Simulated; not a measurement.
# CH$_{3}$ClOZn (SMILES C[O][Zn][Cl]): what the fields show

The calculation's input:

```
crystal:
  periodic: [false, false, false]
  atoms:
    - {symbol: C, position_ang: [0.146267, 1.090184, 0.177241]}
    - {symbol: O, position_ang: [-0.537563, 0.111281, -0.558025]}
    - {symbol: Zn, position_ang: [-0.351599, -1.635236, -0.403938]}
    - {symbol: Cl, position_ang: [-0.245074, -3.715203, -0.339688]}
    - {symbol: H, position_ang: [-0.196851, 2.074159, -0.159003]}
    - {symbol: H, position_ang: [-0.048291, 1.023758, 1.255582]}
    - {symbol: H, position_ang: [1.233111, 1.051048, 0.027842]}
basis:
  gaussian: {orbitals: def2-TZVPP}
hamiltonian: {xc: pbe0, dispersion: d4}
output: {orbitals: {seedname: orbitals}}
```

Run with:

```sh
dft run in.yaml --threads 4 --pin off --events-out ev --progress --plain --max-ram 10444MiB
```

Geometry: PBE0-D4/def2-TZVP.

The calculation used an electronic-structure code, RKS PBE0-D4/def2-TZVPP.

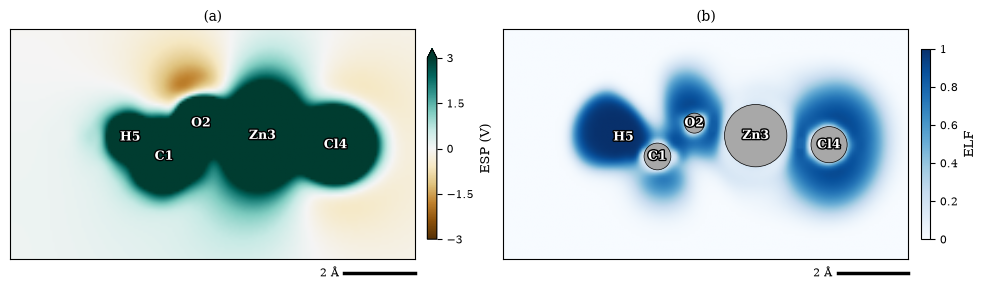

Figure 1. (a) electrostatic potential; (b) electron localisation function on the plane of atoms C1, O2 and Zn3. Grey discs cover the atomic cores in the ELF map.

Describe what can be read from this map.

Atoms in the plane: C, O, Zn, Cl and H. C–O (1.40 Å): the ELF peaks at about 0.85 between the atoms; a polar covalent bond. Zn–O (1.76 Å): the ELF peaks at about 0.85 in the valence shell of O, 0.6 Å from its nucleus, and is about 0.20 at the midpoint. Zn–Cl (2.08 Å): the ELF peaks at about 0.80 in the valence shell of Cl, 0.9 Å from its nucleus, and is about 0.45 at the midpoint. C–H (1.09 Å): the ELF climbs to about 1 towards the hydrogen, as it does in any bond to H: a covalent bond by its length. The ELF also peaks beside Cl4 and O2, away from the bonds: lone-pair regions. In this plane, outside the dense part of the molecule, the potential is most negative (−1.8 V) near O2.

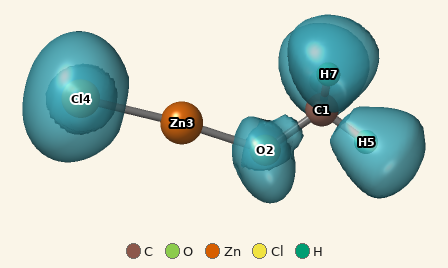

Figure 2. Isosurface of the ELF at 0.75 (cyan), seen across its widest extent. Core shells and regions of very low density are left out.

Describe the localisation domains.

The ELF exceeds this value in three regions around hydrogen nuclei, one region on O in which the atom's valence shell and bonds are merged and one region wrapped around Cl (its valence shell).

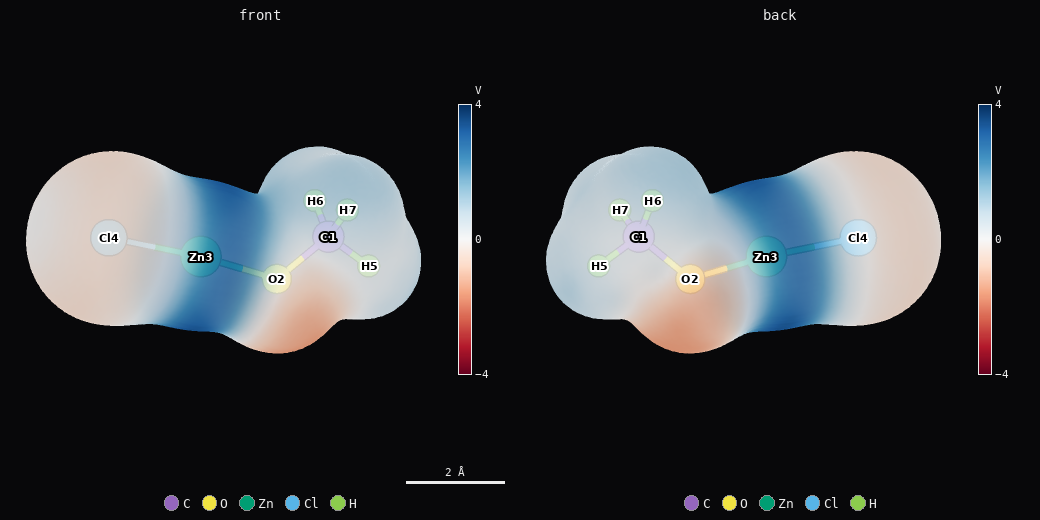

Figure 3. The molecular electrostatic potential painted on the density surface at 0.004 e/bohr³, seen from the front and from behind; the colour scale runs from red (negative) to blue (positive).

Which sites attract a positive test charge, and which a negative one?

A positive charge is drawn to the negative regions and a negative charge to the positive ones. The most negative region (about −1.6 V) lies over O2, the most positive (about +3.3 V) over Zn3. O2 is a likely acceptor of a hydrogen bond.

The PBE0-D4/def2-TZVPP single point behind this (7 atoms in its input) took 3.1 s (wall time) on 4 threads of AMD EPYC 7R43. The host was shared, and the program was a development build.
